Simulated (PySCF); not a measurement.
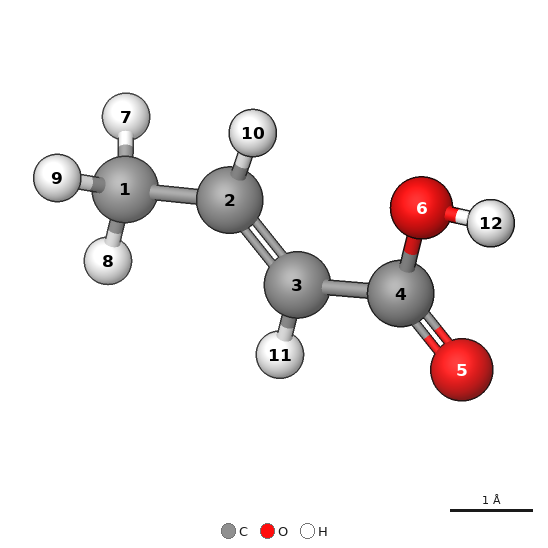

Atoms carry their numbers in the input. Computed geometry: PBE0-D3(BJ)/def2-SVP optimisation. No frequency run is at hand to confirm it as a minimum.

Give these bond angles: C2–C1–H7, C2–C1–H8, C2–C1–H9, C1–C2–C3, C1–C2–H10, C3–C2–H10, C2–C3–C4, C2–C3–H11, C4–C3–H11, C3–C4–O5, C3–C4–O6, O5–C4–O6, C4–O6–H12.

```
    angle  degrees
 C2–C1–H7    110.6
 C2–C1–H8    112.2
 C2–C1–H9    110.6
 C1–C2–C3    125.2
C1–C2–H10    117.2
C3–C2–H10    117.7
 C2–C3–C4    124.1
C2–C3–H11    121.8
C4–C3–H11    114.1
 C3–C4–O5    124.0
 C3–C4–O6    113.9
 O5–C4–O6    122.1
C4–O6–H12    105.8
```

The PBE0-D3(BJ)/def2-SVP geometry optimisation behind this (12 atoms in its input) took 37 s of wall time on one thread of Arm Neoverse V1, with a peak memory of 0.45 GiB. The host was shared with other jobs, which can slow a run.
